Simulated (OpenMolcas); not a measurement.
# UPBE50/def2-TZVP (core potential, electric field -0.01 a.u., field axis y) run of SnNH4 (SMILES [NH2][SnH2])

Aim: the energy change on altering one bond length of SnNH4 at UPBE50/def2-TZVP (core potential, electric field -0.01 a.u., field axis y), from 2 runs. 

The results are computed with OpenMolcas 26.06.

3 further runs of the same task are left out: 3 set aside as unsound or not needed.

### Step 1. The system as given

SnNH4 has 6 atoms, charge 0, and is taken as a doublet. As SMILES, `[NH2][SnH2]`. Geometry: a GFN2-xTB relaxation, a rough one for these elements and not checked as a minimum. This is one conformer, not always the lowest.

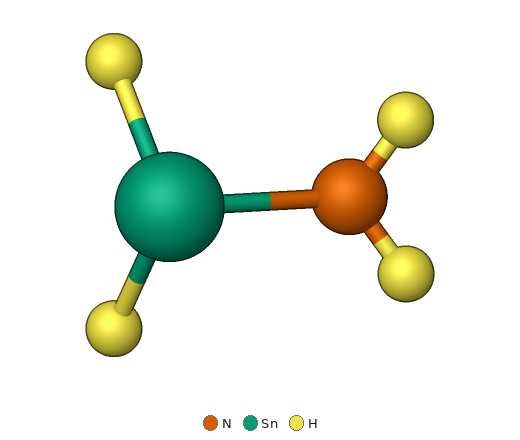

Viewed from a chosen angle; nitrogen orange, tin teal, hydrogen yellow.

### Step 2. The energy at UPBE50/def2-TZVP (core potential, electric field -0.01 a.u., field axis y)

Input file test.input:

```
&gateway
 coord
 6
 angstrom
 N       -0.122530      -0.938260       0.080780
 Sn       0.747500       0.938330      -0.027450
 H       -0.042840      -1.605610      -0.672000
 H       -0.153740      -1.454990       0.947440
 H       -0.097120       1.395360      -1.571850
 H       -0.331270       1.665170       1.243080
 basis=def2-TZVP
 group=Full

&seward

&ffpt
 dipole
 Y 0.01

&scf
 uhf
 spin=2
 ksdft=HYB_GGA_XC_PBE50
 prorbitals=1 1
```

On the command line:

```sh
export MOLCAS_MEM=1860
pymolcas test.input > test.log
```

What it wrote:

```text
--- Start Module: gateway ---
[...]
--- Stop Module: gateway /rc=_RC_ALL_IS_WELL_ ---
[...]
      Basis functions          105
[...]
--- Start Module: ffpt ---
[...]
--- Stop Module: ffpt /rc=_RC_ALL_IS_WELL_ ---
--- Start Module: scf ---
[...]
       Convergence after  16 Iterations
[...]
::    Total KS-DFT energy                            -271.3914749520
[...]
      Total spin, S                                     0.5094305250
[...]
      Total electronic charge=   33.000000
      Total            charge=   -0.000000
[...]
      Dipole Moment (debye):
      Origin of the operator (angstrom)=    0.6328    0.7204   -0.0161
                   X=  1.1358E+00               Y= -2.6880E+00               Z=  2.1677E-01           Total=  2.9262E+00
      Quadrupole Moment (debye*angstrom):
[...]
--- Stop Module: scf /rc=_RC_ALL_IS_WELL_ ---
[...]
```

Wall time 23 s (1 thread of Arm Neoverse V1, shared host); peak memory 0.6 GiB.

### Step 3. The distorted shape, same level

Input file test.input:

```
&gateway
coord
6
angstrom
N        0.416867      -1.301688      -0.554499
Sn       1.286897       0.574902      -0.662729
H        0.496557      -1.969038      -1.307279
H        0.385657      -1.818418       0.312161
H        0.442277       1.031932      -2.207129
H       -0.331270       1.665170       1.243080
basis
def2-TZVP
group
Full
&seward
&ffpt
dipole
Y 0.01
&scf
uhf
spin
2
ksdft
HYB_GGA_XC_PBE50
prorbitals
1 1
```

On the command line:

```sh
export MOLCAS_MEM=1860
pymolcas test.input > test.log
```

What it wrote:

```text
--- Start Module: gateway ---
[...]
--- Stop Module: gateway /rc=_RC_ALL_IS_WELL_ ---
[...]
      Basis functions          105
[...]
--- Start Module: ffpt ---
[...]
--- Stop Module: ffpt /rc=_RC_ALL_IS_WELL_ ---
--- Start Module: scf ---
[...]
       Convergence after  22 Iterations
[...]
::    Total KS-DFT energy                            -271.3350554397
[...]
      Total spin, S                                     0.5551655892
[...]
      Total electronic charge=   33.000000
      Total            charge=   -0.000000
[...]
      Dipole Moment (debye):
      Origin of the operator (angstrom)=    1.1682    0.3596   -0.6467
                   X=  1.4772E+00               Y= -2.8895E+00               Z= -3.3216E-01           Total=  3.2622E+00
      Quadrupole Moment (debye*angstrom):
[...]
--- Stop Module: scf /rc=_RC_ALL_IS_WELL_ ---
[...]
```

It took 30 s on 1 thread of Arm Neoverse V1, shared host; peak memory 0.6 GiB.

### Step 4. Summary of results

At UPBE50/def2-TZVP (core potential, electric field -0.01 a.u., field axis y):

```
                                                          quantity          value
                                         first shape: total energy  -271.39147 Eh
                                                 first shape: ⟨S²⟩          0.769
                                     distorted shape: total energy  -271.33506 Eh
                                             distorted shape: ⟨S²⟩          0.863
energy change with the Sn2–H6 bond stretched from 1.818 to 2.728 Å       1.535 eV
```

With the Sn2–H6 bond stretched from 1.818 to 2.728 Å the energy rises by 1.54 eV (148 kJ/mol). The first shape isn't relaxed at this level, so the change isn't measured from a minimum. ⟨S²⟩ (distorted shape) is 0.86 where a pure doublet has 0.75: the reference is spin-contaminated.
